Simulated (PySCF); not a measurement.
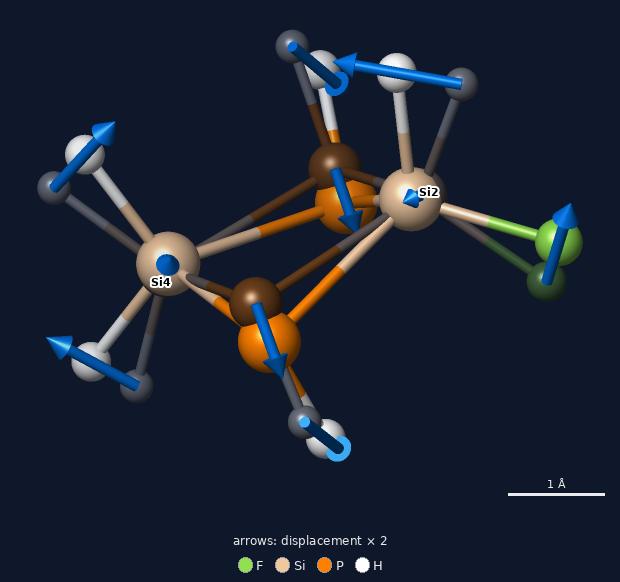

This is a relaxation of Si2P2H5F. The starting structure is drawn faded, the final one solid; blue arrows show the displacements, 2 times their true length. The two geometries are superimposed by the best rigid fit.

A ball-and-stick model, seen at a tilt.

The start comes from GFN2-xTB.

These are results of PBE0-D3(BJ)/def2-SVP geometry optimisation, gas phase in PySCF 2.14.0, density-fitted response routines, not measurements. 

> What happened in the run?

The atom that moves furthest after the best rigid fit is an H atom (0.69 Å). Largest moves by element: H 0.69 Å, F 0.56 Å, P 0.42 Å, Si 0.16 Å. Some distances before and after: H–P 1.384 → 1.428 Å, H–Si 1.453 → 1.490 Å, P–Si 2.274 → 2.287 Å, F–Si 1.614 → 1.626 Å. Among the angles between lasting bonds that change: Si–P–H 95.1° → 89.3°, Si–P–Si 82.5° → 76.8°, Si–P–Si 82.6° → 77.2°. Among other motions, torsion angles change about P–Si by about 30°, P–Si by about 25°, P–Si by about 25°. After 14 geometry steps the energy has fallen by 0.171 eV. Largest force component: 1 eV/Å at the start, 0.01 eV/Å at the end. The run took of the order of 50 core-seconds on a shared host.
